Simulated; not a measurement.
# The potential across H/Ti(0001)

A slab of H/Ti(0001) between vacuum on both sides (PBE, 12 × 12 k-points in the plane). The curve is the electrostatic potential energy of an electron, averaged over planes parallel to the surface; zero is the Fermi level.

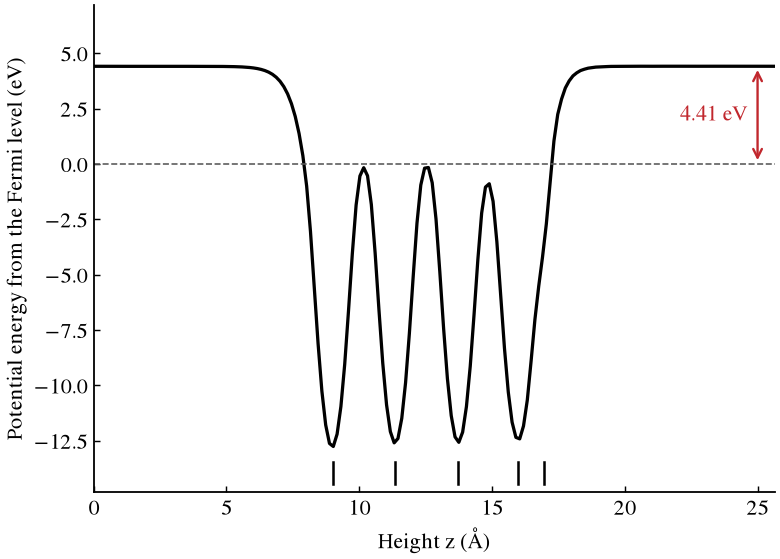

Away from the slab the potential is flat, and its height above the Fermi level is the work function: 4.41 eV on the upper face and 4.40 eV on the lower one. The ticks at the foot mark the five atomic layers, the adsorbate among them, 8.0 Å from the first to the last. There is one H atom to 7.5 Å² of surface. H sits on the upper face alone, in fcc hollows; whether it would rather sit elsewhere isn't told here. The lower face is bare. Near the atoms the curve depends on how their cores are smoothed; only its flat parts count here. With so few layers the work function can still change by about a tenth of an eV as the slab grows.

Unless a measurement is named, the values are calculated.

Run time: 17 s on 8 threads of Intel Xeon Platinum 8259CL at 2.50GHz (Skylake/Cascade Lake), shared host (relaxation of atoms, PBE, Ti4H, 5 atoms, k-mesh 12×12×1, cutoff 420 eV).
